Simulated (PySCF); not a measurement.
# C$_{7}$H$_{21}$N$_{3}$Ti (TiMe(NMe2)3): what the fields show

```tsv
atom	x (Å)	y (Å)	z (Å)
Ti	-0.0013	-0.0079	0.3491
C	0.0307	-0.0674	2.4619
H	0.1696	0.9439	2.8840
H	0.8567	-0.7027	2.8278
H	-0.9143	-0.4743	2.8632
N	1.7658	-0.0884	-0.2829
C	2.6179	0.9197	0.2909
C	2.4243	-0.9974	-1.1744
H	3.4302	0.4859	0.9080
H	2.0367	1.5899	0.9497
H	3.0916	1.5555	-0.4845
H	1.7059	-1.7282	-1.5738
H	2.8796	-0.4695	-2.0365
H	3.2399	-1.5572	-0.6728
N	-0.8114	1.5917	-0.2128
C	-2.1095	1.7971	0.3731
C	-0.3584	2.6525	-1.0633
H	-2.1422	2.6916	1.0271
H	-2.3946	0.9316	0.9985
H	-2.9003	1.9169	-0.3951
H	0.6365	2.4178	-1.4695
H	-1.0417	2.8110	-1.9220
H	-0.2899	3.6197	-0.5248
N	-0.9794	-1.4833	-0.2842
C	-0.5012	-2.7424	0.2218
C	-2.1354	-1.5722	-1.1267
H	-1.2544	-3.2603	0.8490
H	0.3928	-2.5917	0.8539
H	-0.2111	-3.4371	-0.5925
H	-2.4310	-0.5726	-1.4773
H	-1.9443	-2.1978	-2.0222
H	-3.0022	-2.0226	-0.6011
```

Geometry: PBE0-D3(BJ)/def2-SVP.

All numbers below come from wB97X-D/def2-SVPD, SCF density, gas phase (PySCF).

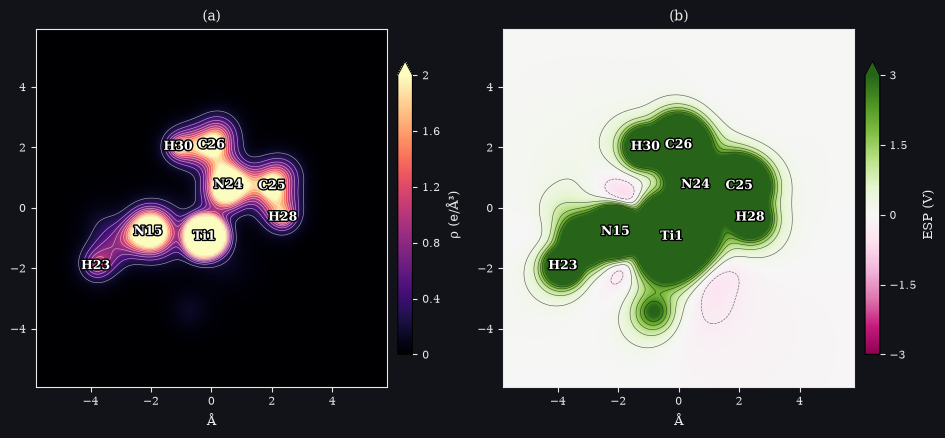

Figure 1. (a) electron density; (b) molecular electrostatic potential on the plane of atoms Ti1, N24 and C25.

Q: What does the map show?

A: The section cuts through Ti, N, H and C sites.
C–N (1.44 Å): ρ at the midpoint is about 2 e/Å³.
Ti–N (1.88 Å): ρ at the midpoint is about 0.95 e/Å³.
C–H (1.10 Å): the density is about 1.9 e/Å³ at the midpoint.
In this plane, outside the dense part of the molecule, the potential is most negative (−0.6 V) near N15 and N24.

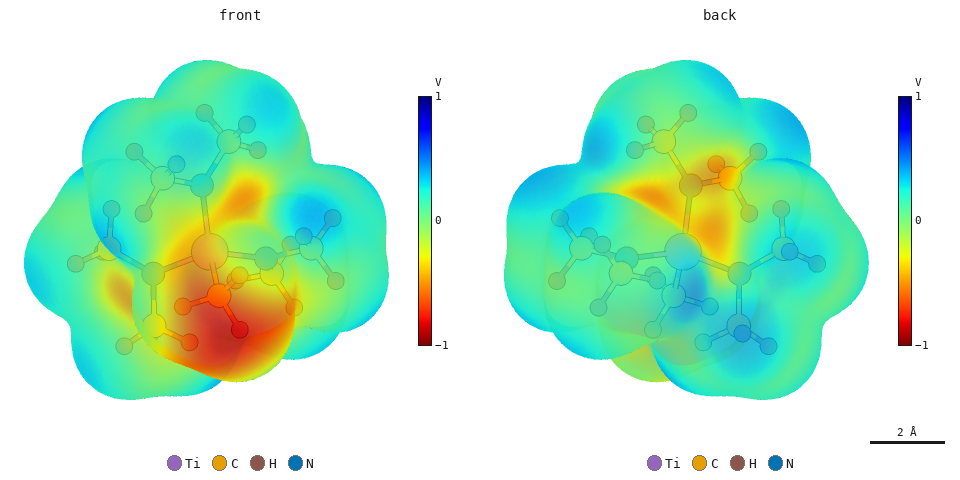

Figure 2. The electrostatic potential painted on the density surface at 0.001 e/bohr³, seen from the front and from behind; the colour scale runs from red (negative) to blue (positive).

Q: Which sites attract a positive test charge, and which a negative one?

A: A positive charge is drawn to the negative regions and a negative charge to the positive ones. The most negative region (about −0.8 V) lies over C2, the most positive (about +0.4 V) over the H atoms.

Q: How polar is the molecule by this calculation?

A: Its dipole moment is 1.30 D.

Timing: the TDDFT wB97X-D/def2-SVPD run behind this (32 atoms in its input) took 2.8 min of wall time on 2 threads of Intel Xeon 6975P-C, with a peak memory of 3.6 GiB. The host was shared with other jobs, which can slow a run.
